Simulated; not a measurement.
## Tetragonal AgI monolayer in a perpendicular field

What dipole does a perpendicular field induce in the tetragonal AgI monolayer, and does the gap follow? A positive field points along +c.

Calculated with an electronic-structure code; plane-wave DFT, PBE-D3(BJ), built-in PAW (set soft_1); PAW set soft_1.

## Step 1: Starting point

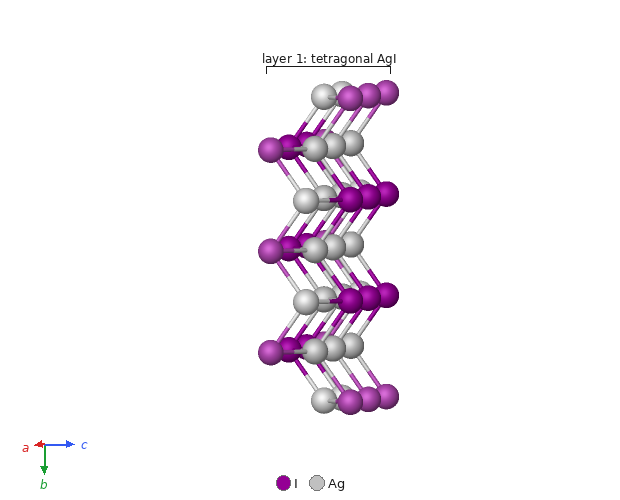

The cell as given, from the side, with the c axis across the page (iodine purple, silver light grey). 2×2×1 cells are drawn. Some periodic images of atoms are drawn too.

The cell holds 4 atoms: 2 I and 2 Ag. Its edges and angles: a = 4.600 Å, b = 4.600 Å, c = 37.555 Å, α = 90.0°, β = 90.0°, γ = 90.0°. Vacuum lies along c.

Structure file:

```cif
data_structure
_symmetry_space_group_name_H-M 'P 1'
_symmetry_Int_Tables_number 1
_cell_length_a 4.6000
_cell_length_b 4.6000
_cell_length_c 37.5547
_cell_angle_alpha 90.000
_cell_angle_beta 90.000
_cell_angle_gamma 90.000
_cell_volume 794.66
loop_
_atom_site_label
_atom_site_type_symbol
_atom_site_fract_x
_atom_site_fract_y
_atom_site_fract_z
_atom_site_occupancy
I1 I 0.50000 0.00000 0.45667 1
Ag2 Ag 0.00000 0.00000 0.50000 1
Ag3 Ag 0.50000 0.50000 0.50000 1
I4 I 0.00000 0.50000 0.54333 1
```

## Step 2: Relaxing the slab

The starting cell is a guess, so the in-plane lattice and the atoms are relaxed first, with the slab cut off from its images along the normal.

File input.yaml:

```yaml
crystal:
  lattice:
    - [4.6, 0.0, 0.0]
    - [0.0, 4.6, 0.0]
    - [0.0, 0.0, 37.5547234889]
  atoms:
    - { symbol: I, position: [0.5, 0.0, 0.4566669225] }
    - { symbol: Ag, position: [0.0, 0.0, 0.5] }
    - { symbol: Ag, position: [0.5, 0.5, 0.5] }
    - { symbol: I, position: [0.0, 0.5, 0.5433330775] }
  periodic: [true, true, false]
kpoints:
  mp_grid: { grid: [8, 8, 1] }
hamiltonian:
  xc: pbe
  dispersion: d3bj
  pseudopotentials: { kind: paw, paw: { folder: soft_1 } }
scf:
  occupations: { method: fermi_dirac, width: 0.05 }
  convergence: { dr2_threshold: 1.0e-09 }
relax:
  f_tol: 0.004
  max_steps: 90
  cell: {}
output:
  write_potential: true
  write_density: true
  volumetric_format: npy
```

On the command line:

```bash
$ dft run input.yaml --threads 2 --pin off --max-ram 3072MiB --backend cpu --events-out ev --progress --plain --runs-dir out
```

Numbers of over 12 decimals in the logs are rounded to 6 here.

Log:

```text
Warning: relax.cell: scf.convergence.dr2_threshold = 1e-9 eV is looser than the 2.27676730947e-10 eV advised for a relaxation that steers and ends on the stress (1e-10 eV for each atom of the cell: 4, times the square of relax.cell.stress_2d_tol = 0.05 N/m over 13.3 Å (the atoms' height at the walk's start and 5 Å past either face), 3.772e-2 GPa, over a crystal's default 0.05). What an SCF threshold leaves in a stress goes as its square root, and in the free energy as the threshold itself, and one threshold admits the most on a small cell: [figures from the program's tests cut] Set scf.convergence.dr2_threshold to 2.27676730947e-10 eV or tighter. [rest of the remark cut]
Engine: dft, aarch64-unknown-linux-gnu
Pseudopotentials: kind: paw
Pseudopotential: I, paw, valence charge 17, recommended cutoff 420 eV (normal), soft_1/I.paw
Pseudopotential: Ag, paw, valence charge 19, recommended cutoff 420 eV (normal), soft_1/Ag.paw
Functional definition: PBE
  parameter kappa = 0.804
  parameter beta = 0.066725
  exchange = pbe_x(kappa = kappa, mu = beta*pi^2/3)
  correlation = pbe_c(beta = beta)
Crystal: 4 atoms, lattice volume = 794.658 Å³
Basis set: ecut = 420 eV, 15541 PW (Γ), exchange–correlation on 64×64×512 points (8 copies of the dense FFT grid, shifted against one another)
Bands: 44, of which v1, the nominal top of the filled ones, is band 36 counted from 1 (35 counted from 0)
Symmetry: 16 space group operations
Space group: P4/nmm (ITA 129), of the structure as read, at distance tolerance 9.3e-5 Å
k-points: 15 of 64
Non-local potential: I, projectors of the file, l = 0: 2, l = 1: 2, l = 2: 2, l = 3: 1
Non-local potential: Ag, projectors of the file, l = 0: 3, l = 1: 2, l = 2: 2, l = 3: 1
PAW form: soft (Blöchl's): semilocal exchange-correlation on the pseudo side does not see the compensation charge
PAW one-centre angular grid: I, 590 points (default); XC on 64 Gauss nodes
PAW one-centre angular grid: Ag, 590 points (default); XC on 64 Gauss nodes
Initial density: superposition of atomic densities (neutral atoms: chi_scale 0, normalization atom)
Initial wavefunctions: pseudopotential atomic-orbital guess
Functional: x = pbe(κ = 0.804, μ = 0.219515), c = pbe(β = 0.066725)
iter 1 solved again at ethr=1.26e-3 eV; its pass at ethr=3.10e-3 eV (dr2=9.04e-1 eV) is discarded
SCF iter   1: F=—  HF=-30209.295355 eV  |F-HF|=—  |Δ(HF+E_count)|=         —  Δρ=8.81e-3  dr2=9.11e-1  ethr=1.26e-3  ⟨swp⟩=1.9  Hψ=5446  notcnv=0
preconditioner: auto → Resta (q_TF=auto, 1.828 Å⁻¹)  ε∞=1.8  [insulator: Δε(μ)=2.154 eV  Ē_g=9.083 eV  σ=0.050 eV  W_gap=1.00  n_scr=80 (ndim 8)  ℏωp=7.9 eV  f_vac=0.821  D(μ)=0.00/eV (n_scr^D=0)  ε∞_Penn≈1.8  vacuum switching on, ρ_ref=6.0e-3 e/Å³]
SCF iter   2: F=—  HF=-30209.105923 eV  |F-HF|=—  |Δ(HF+E_count)|=   1.89e-1  Δρ=4.40e-3  dr2=1.32e-1  ethr=1.26e-3  ⟨swp⟩=4.1  Hψ=1328  notcnv=0  defer=1
SCF iter   3: F=—  HF=-30209.075223 eV  |F-HF|=—  |Δ(HF+E_count)|=   3.07e-2  Δρ=1.62e-3  dr2=1.60e-2  ethr=1.84e-4  ⟨swp⟩=3.5  Hψ=1320  notcnv=0  defer=48
SCF iter   4: F=—  HF=-30209.074793 eV  |F-HF|=—  |Δ(HF+E_count)|=   4.30e-4  Δρ=3.99e-4  dr2=1.11e-3  ethr=2.22e-5  ⟨swp⟩=2.9  Hψ=1314  notcnv=0  defer=48
SCF iter   5: F=—  HF=-30209.074845 eV  |F-HF|=—  |Δ(HF+E_count)|=   5.16e-5  Δρ=9.18e-5  dr2=4.63e-5  ethr=1.54e-6  ⟨swp⟩=3.1  Hψ=1027  notcnv=0  defer=48
SCF iter   6: F=—  HF=-30209.074911 eV  |F-HF|=—  |Δ(HF+E_count)|=   6.59e-5  Δρ=2.36e-5  dr2=1.10e-5  ethr=6.43e-8  ⟨swp⟩=2.9  Hψ=1276  notcnv=0  defer=48
SCF iter   7: F=—  HF=-30209.074902 eV  |F-HF|=—  |Δ(HF+E_count)|=   8.63e-6  Δρ=6.58e-6  dr2=4.54e-7  ethr=1.53e-8  ⟨swp⟩=3.9  Hψ=1290  notcnv=0  defer=48
SCF iter   8: F=—  HF=-30209.074905 eV  |F-HF|=—  |Δ(HF+E_count)|=   3.07e-6  Δρ=2.91e-6  dr2=1.05e-7  ethr=6.30e-10  ⟨swp⟩=3.0  Hψ=1300  notcnv=0  defer=50
SCF iter   9: F=-30209.074905 eV  HF=-30209.074905 eV  |F-HF|=7.17e-10  |Δ(HF+E_count)|=   5.62e-9  Δρ=3.10e-7  dr2=8.03e-10  ethr=1.39e-12  ⟨swp⟩=10.9  Hψ=5743  notcnv=0
SCF 1 converged in 9 iterations: F = -30209.074905 eV  dr2 = 8.03e-10
  greatest PAW one-centre occupation: 1.001 electrons in one spin orbital (limit 2), on the Ag atom at site 2 (counted from 0), in its partial waves of l = 0
relax step   1: F+E_penalty+E_count = -30209.07490496 eV  Δ(F+E_penalty+E_count) = +0.000e0 eV  max|allowed force component| = 8.302e-1 eV/Å  Δτ_max = 0.0000 Å  P = +0.989 N/m  Ω = 794.658 Å³  fix = [c, alpha, beta]  reactions: c +0.000 N/m  (9 SCF iters, accepted)
Crystal: 4 atoms, lattice volume = 793.877 Å³
Initial density: handed on by an earlier stage of this run
Initial wavefunctions: those handed on with the density
iter 1 solved again at ethr=5.42e-5 eV; its pass at ethr=3.10e-3 eV (dr2=3.91e-2 eV) is discarded
SCF iter   1: F=—  HF=-30209.187593 eV  |F-HF|=—  |Δ(HF+E_count)|=         —  Δρ=2.14e-3  dr2=2.19e-2  ethr=5.42e-5  ⟨swp⟩=3.4  Hψ=4147  notcnv=0
preconditioner: auto → Resta (q_TF=auto, 1.829 Å⁻¹)  ε∞=1.8  [insulator: Δε(μ)=2.240 eV  Ē_g=9.016 eV  σ=0.050 eV  W_gap=1.00  n_scr=80 (ndim 8)  ℏωp=7.9 eV  f_vac=0.815  D(μ)=0.00/eV (n_scr^D=0)  ε∞_Penn≈1.8  vacuum switching on, ρ_ref=5.9e-3 e/Å³]
SCF iter   2: F=—  HF=-30209.185399 eV  |F-HF|=—  |Δ(HF+E_count)|=   2.19e-3  Δρ=1.04e-3  dr2=3.72e-3  ethr=3.04e-5  ⟨swp⟩=2.6  Hψ=993  notcnv=0
SCF iter   3: F=—  HF=-30209.185945 eV  |F-HF|=—  |Δ(HF+E_count)|=   5.46e-4  Δρ=3.05e-4  dr2=6.44e-4  ethr=5.17e-6  ⟨swp⟩=3.1  Hψ=1205  notcnv=0
SCF iter   4: F=—  HF=-30209.185969 eV  |F-HF|=—  |Δ(HF+E_count)|=   2.36e-5  Δρ=6.10e-5  dr2=1.81e-5  ethr=8.94e-7  ⟨swp⟩=2.9  Hψ=1184  notcnv=0
SCF iter   5: F=—  HF=-30209.186027 eV  |F-HF|=—  |Δ(HF+E_count)|=   5.83e-5  Δρ=9.91e-6  dr2=6.74e-7  ethr=2.51e-8  ⟨swp⟩=3.1  Hψ=1341  notcnv=0
SCF iter   6: F=—  HF=-30209.186017 eV  |F-HF|=—  |Δ(HF+E_count)|=   9.80e-6  Δρ=6.68e-6  dr2=4.86e-7  ethr=9.36e-10  ⟨swp⟩=3.1  Hψ=1449  notcnv=0
SCF iter   7: F=—  HF=-30209.186017 eV  |F-HF|=—  |Δ(HF+E_count)|=   8.62e-8  Δρ=9.06e-7  dr2=7.45e-9  ethr=6.75e-10  ⟨swp⟩=3.1  Hψ=1122  notcnv=0
SCF iter   8: F=—  HF=-30209.186017 eV  |F-HF|=—  |Δ(HF+E_count)|=   1.83e-8  Δρ=3.69e-7  dr2=1.34e-9  ethr=1.39e-12  ⟨swp⟩=12.5  Hψ=5058  notcnv=0
SCF iter   9: F=-30209.186017 eV  HF=-30209.186017 eV  |F-HF|=1.60e-10  |Δ(HF+E_count)|=   4.61e-9  Δρ=7.46e-8  dr2=5.40e-11  ethr=1.39e-12  ⟨swp⟩=9.4  Hψ=3868  notcnv=0
SCF 2 converged in 9 iterations: F = -30209.186017 eV  dr2 = 5.40e-11
[...]
SCF iter   8: F=-30209.216091 eV  HF=-30209.216091 eV  |F-HF|=1.89e-10  |Δ(HF+E_count)|=   2.12e-9  Δρ=8.33e-8  dr2=4.75e-11  ethr=1.39e-12  ⟨swp⟩=11.1  Hψ=4470  notcnv=0
SCF 3 converged in 8 iterations: F = -30209.216091 eV  dr2 = 4.75e-11
relax step   3: F+E_penalty+E_count = -30209.21609098 eV  Δ(F+E_penalty+E_count) = -3.007e-2 eV  max|allowed force component| = 3.802e-2 eV/Å  Δτ_max = 0.0129 Å  P = -0.819 N/m  Ω = 778.771 Å³  energy of the carried Pulay correction = +6.450e-4 eV  fix = [c, alpha, beta]  reactions: c +0.000 N/m  (8 SCF iters, accepted)
[...]
relax step   4: F+E_penalty+E_count = -30209.25576464 eV  Δ(F+E_penalty+E_count) = -3.967e-2 eV  max|allowed force component| = 1.820e-1 eV/Å  Δτ_max = 0.0349 Å  P = -0.011 N/m  Ω = 733.678 Å³  energy of the carried Pulay correction = +2.602e-3 eV  fix = [c, alpha, beta]  reactions: c +0.000 N/m  (8 SCF iters, accepted)
[...]
relax step   5: F+E_penalty+E_count = -30209.27198786 eV  Δ(F+E_penalty+E_count) = -1.622e-2 eV  max|allowed force component| = 3.482e-2 eV/Å  Δτ_max = 0.0640 Å  P = -0.044 N/m  Ω = 711.160 Å³  energy of the carried Pulay correction = +3.655e-3 eV  fix = [c, alpha, beta]  reactions: c +0.000 N/m  (8 SCF iters, accepted)
[...]
relax step   6: F+E_penalty+E_count = -30209.27307175 eV  Δ(F+E_penalty+E_count) = -1.084e-3 eV  max|allowed force component| = 1.003e-2 eV/Å  Δτ_max = 0.0125 Å  P = -0.027 N/m  Ω = 706.305 Å³  energy of the carried Pulay correction = +3.890e-3 eV  fix = [c, alpha, beta]  reactions: c +0.000 N/m  (7 SCF iters, accepted)
[...]
relax step   7: F+E_penalty+E_count = -30209.27338064 eV  Δ(F+E_penalty+E_count) = -3.089e-4 eV  max|allowed force component| = 6.308e-4 eV/Å  Δτ_max = 0.0074 Å  P = +0.004 N/m  Ω = 702.894 Å³  energy of the carried Pulay correction = +4.056e-3 eV  fix = [c, alpha, beta]  reactions: c +0.000 N/m  (7 SCF iters, accepted)
Basis set: ecut = 420 eV, 13749 PW (Γ), exchange–correlation on 60×60×512 points (8 copies of the dense FFT grid, shifted against one another)
Initial wavefunctions: pseudopotential atomic-orbital guess (no wavefunctions were taken with the density)
iter 1 solved again at ethr=1.55e-6 eV; its pass at ethr=3.10e-3 eV (dr2=1.12e-3 eV) is discarded
SCF iter   1: F=—  HF=-30209.270164 eV  |F-HF|=—  |Δ(HF+E_count)|=         —  Δρ=9.53e-5  dr2=1.04e-5  ethr=1.55e-6  ⟨swp⟩=5.1  Hψ=6944  notcnv=0
preconditioner: auto → Resta (q_TF=auto, 1.866 Å⁻¹)  ε∞=1.8  [insulator: Δε(μ)=2.066 eV  Ē_g=9.274 eV  σ=0.050 eV  W_gap=1.00  n_scr=82 (ndim 8)  ℏωp=8.4 eV  f_vac=0.807  D(μ)=0.00/eV (n_scr^D=0)  ε∞_Penn≈1.8  vacuum switching on, ρ_ref=6.2e-3 e/Å³]
SCF iter   2: F=—  HF=-30209.270202 eV  |F-HF|=—  |Δ(HF+E_count)|=   3.74e-5  Δρ=4.56e-5  dr2=3.72e-6  ethr=1.44e-8  ⟨swp⟩=3.6  Hψ=1515  notcnv=0
SCF iter   3: F=—  HF=-30209.270070 eV  |F-HF|=—  |Δ(HF+E_count)|=   1.32e-4  Δρ=1.89e-5  dr2=5.80e-7  ethr=5.17e-9  ⟨swp⟩=3.0  Hψ=1124  notcnv=0
SCF iter   4: F=—  HF=-30209.270071 eV  |F-HF|=—  |Δ(HF+E_count)|=   7.70e-7  Δρ=3.57e-6  dr2=1.50e-7  ethr=8.05e-10  ⟨swp⟩=3.3  Hψ=1435  notcnv=0
SCF iter   5: F=—  HF=-30209.270071 eV  |F-HF|=—  |Δ(HF+E_count)|=   1.04e-9  Δρ=1.09e-6  dr2=1.63e-9  ethr=2.08e-10  ⟨swp⟩=3.1  Hψ=1210  notcnv=0
SCF iter   6: F=-30209.270071 eV  HF=-30209.270071 eV  |F-HF|=4.58e-10  |Δ(HF+E_count)|=   5.08e-9  Δρ=1.22e-7  dr2=8.09e-11  ethr=1.39e-12  ⟨swp⟩=32.0  Hψ=5970  notcnv=0
the search or the solves at the SCF's close seem to have found levels that the self-consistency loop had missed (the run counts 1). By its estimate they hold under 1e-12 electrons; where the run keeps them, the occupations were computed again with them
SCF 8 converged in 6 iterations: F = -30209.270071 eV  dr2 = 8.09e-11
relax step   8: F+E_penalty+E_count = -30209.27007063 eV  Δ(F+E_penalty+E_count) = +3.310e-3 eV  max|allowed force component| = 1.499e-3 eV/Å  Δτ_max = 0.0000 Å  P = -0.007 N/m  Ω = 702.894 Å³  fix = [c, alpha, beta]  reactions: c +0.000 N/m  stress off target by 7.01e-3 N/m on what of the cell is left free  SCF on the basis re-selected at this cell (its energy is not comparable with the rows above)  (6 SCF iters)
basis re-selected at this cell: Δ(F+E_penalty+E_count) = +3.310e-3 eV, ΔP = -0.011 N/m vs the last step (what re-selecting the basis moved, of the pressure what is left beyond the Pulay correction that the steps carried, after the strain that the cell walked since its last selection, with what the two solves' SCF thresholds leave and, on support functions, any second-order correction that the steps lacked; it is no measure of the basis error at this ecutwfc). The dense FFT grid was sized anew with the basis: this SCF ran on 30×30×256 points, the steps before it on 32×32×256, so part of this shift can come from that change (see relax.cell in the input reference). [rest of the remark cut]
WARN: The output density's exchange-correlation potential varies sharply where the density is thin. Do not read a vacuum level from v_tot or v_xc, or from such a field of the output density. On a cell that repeats whose density bears no net charge and no dipole along the vacuum's axis use v_es (v_loc + v_h of the components); under efield.dipole_correction with no amplitude use v_es + v_field, which holds any externa [...]
SCF converged after 6 iterations
Free energy (F): -30209.270071 eV
Harris-Foulkes:  -30209.270071 eV  (|F-HF|=4.58e-10)
Internal energy: -30209.270071 eV  (E = F + TS)
E sigma→0 (E₀):  -30209.270071 eV
Fermi energy:    -4.541310 eV
--- Per-component energies (eV) ---
  E_band       = -2439.568171
  E_kinetic    = 1254.605194
  E_local      = -204969.987336  (includes V_loc(G=0)·N_el)
  E_nonlocal   = 295.421598
  E_hartree    = 101630.722460
  E_xc         = -531.960633
  E_vxc        = -621.932979  (∫ρ·V_xc dr)
  E_paw        = -17479.932729  (= ΣΔE_a)
  E_vpaw       = -1659.114103  (= ΣTr[D̂ρ^β])
  E_aug_tail   = -0.004221  (compensation charges beyond the density's cutoff)
  E_ewald      = 89592.928586
  E_disp       = -1.062989  (pairwise vdW)
  E_smearing   = -0.000000  (= −TS)
  E_closure    = -0.000000  (closes the sum)
  Σ components = -30209.270071   (vs F -30209.270071, Δ=0.00e0)
--- Forces (eV/Å), atoms counted from 1 ---
  atom   1  I      0.00000000     0.00000000    -0.00149905
  atom   2  Ag     0.00000000     0.00000000     0.00000000
  atom   3  Ag     0.00000000     0.00000000     0.00000000
  atom   4  I      0.00000000     0.00000000     0.00149905
  max |Σ_I F_I| component: 0.00e0 eV/Å
--- 2D stress c σ (N/m, compression-positive) ---
       -0.007006       0.000000       0.000000
        0.000000      -0.007006       0.000000
        0.000000       0.000000       0.000000
  P = ½ c Tr σ = -0.0070 N/m
--- Band table (eV; the first three rows and the last of 15) ---
  k-point 0: bands = [... 32 lower, -6.7984, -6.6982, -5.6240, -5.6240, -3.5587, -1.4274 (-1.4274°), -0.8414 (-0.8414°), -0.2479 (-0.2502°), ... 4 higher]
  k-point 1: bands = [... 32 lower, -6.6418, -6.6181, -5.8931, -5.6322, -3.3143, -1.3209 (-1.3209°), -0.9032 (-0.9032°), -0.2468 (-0.2475°), ... 4 higher]
  k-point 2: bands = [... 32 lower, -6.5253, -6.3662, -6.3144, -5.6651, -2.9048, -1.9578, -0.4759 (-0.4759°), 0.0761 (0.0756°), ... 4 higher]
  k-point 14: bands = [... 32 lower, -7.3429, -7.3429, -6.9647, -6.9647, -1.6668, -1.6668, -1.5831, -1.5831, ... 4 higher]
  ° read free of the cell's end (the report's vacuum.weakly_bound_levels)
--- Relaxed structure (7 steps of the walk, 7 accepted, 1 SCFs on fresh bases) ---
  F+E_penalty+E_count = -30209.27007063 eV   max|allowed force component| = 1.499e-3 eV/Å   (the final SCF, on the basis selected at the relaxed cell)
  cell:  # Å, volume = 702.8941 Å³
    - [4.326261, 0, 0.0]
    - [0, 4.326261, 0.0]
    - [0.0, 0.0, 37.5547234889]
  atoms:
    - { symbol: I, position: [0.5, 0, 0.448586] }
    - { symbol: Ag, position: [0, 0, 0.500000] }
    - { symbol: Ag, position: [0.5, 0.5, 0.500000] }
    - { symbol: I, position: [0, 0.5, 0.551414] }
```

Wall time 1.9 min (2 threads of Arm Neoverse V2, shared host); peak memory 1.1 GiB; 3.8 min of CPU time.

Step by step:

| step | energy less that of the first step (eV) | largest force component (eV/Å) | volume (Å³) |
| --- | --- | --- | --- |
| 1 | 0.0000 | 0.8302 | 794.66 |
| 2 | -0.1111 | 0.2155 | 793.88 |
| 3 | -0.1412 | 0.0380 | 778.77 |
| 4 | -0.1809 | 0.1820 | 733.68 |
| 5 | -0.1971 | 0.0348 | 711.16 |
| 6 | -0.1982 | 0.0100 | 706.31 |
| 7 | -0.1985 | 0.0006 | 702.89 |
| 8* | -0.1952 | 0.0015 | 702.89 |

Relaxation steps marked * repeat the geometry before them on a plane-wave basis chosen anew for their cell, so energy and pressure can jump there.

The run keeps the 16 symmetry operations that it works with, so distortions that break them were not tested.

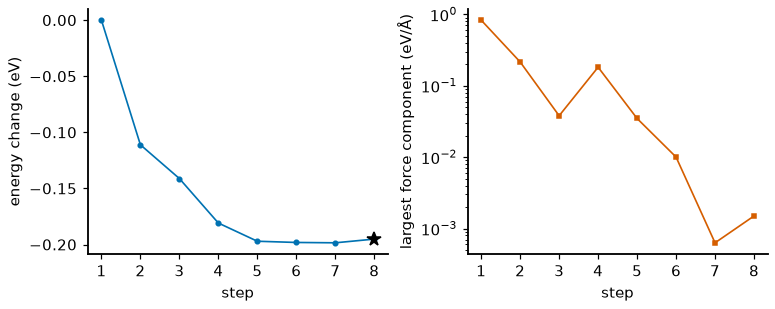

Energy and largest force along the relaxation. Stars mark steps on a basis chosen anew.

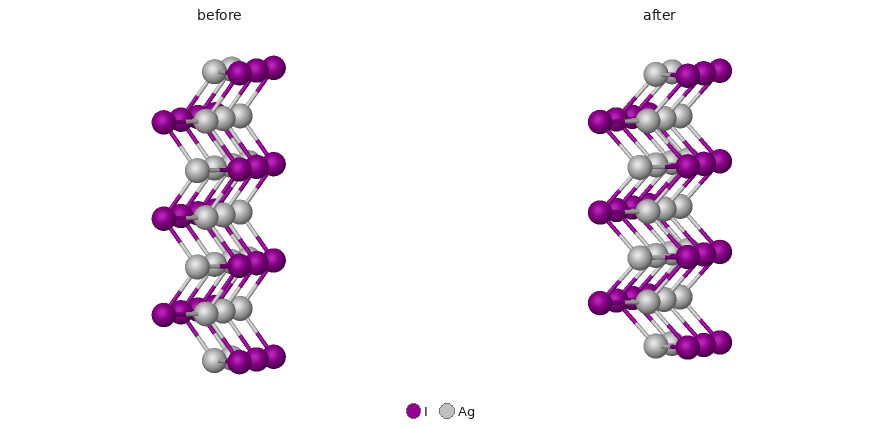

The structure before and after the relaxation, drawn at the same scale.

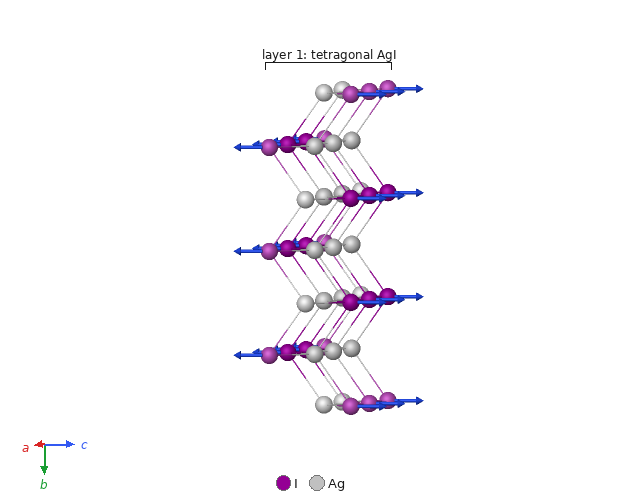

Displacements in the relaxation, exaggerated, measured against the changing cell; the longest in the cell stands for 0.30 Å. 2×2×1 cells are drawn. Some periodic images of atoms are drawn too.

| cell as run | before | after | change |
| --- | --- | --- | --- |
| a (Å) | 4.600 | 4.326 | -6.0 % |
| b (Å) | 4.600 | 4.326 | -6.0 % |

The atoms that moved most (Å, along periodic axes as changes of fractional coordinates times the final cell, across vacuum about the mean position):

| atom | dx | dy | dz | length |
| --- | --- | --- | --- | --- |
| I1 | 0.000 | 0.000 | -0.303 | 0.303 |
| I4 | 0.000 | 0.000 | 0.303 | 0.303 |

Final coordinates:

```cif
data_structure
_symmetry_space_group_name_H-M 'P 1'
_symmetry_Int_Tables_number 1
_cell_length_a 4.3263
_cell_length_b 4.3263
_cell_length_c 37.5547
_cell_angle_alpha 90.000
_cell_angle_beta 90.000
_cell_angle_gamma 90.000
_cell_volume 702.89
loop_
_atom_site_label
_atom_site_type_symbol
_atom_site_fract_x
_atom_site_fract_y
_atom_site_fract_z
_atom_site_occupancy
I1 I 0.50000 0.00000 0.44859 1
Ag2 Ag 0.00000 0.00000 0.50000 1
Ag3 Ag 0.50000 0.50000 0.50000 1
I4 I 0.00000 0.50000 0.55141 1
```

This step gave:

```
gap on the k-mesh : 2.065 eV
```

The lattice constant a goes from 4.600 to 4.326 Å.

[end of part 1 of 2]

[Logs are printed without paths, hosts, clocks, repeated set-up lines and the standing remarks that a program may print on its own settings, such as how far it seeks lower states.]

[Hosts, paths, dates, database ids (printed as entryN), source tags and the programs' standing remarks are cut or masked in the printed files.]

[Maps of the electrostatic potential energy from the program leave out the sawtooth potential of an applied field or a dipole correction, so their vacuum need not be flat; planar profiles and work functions include it.]
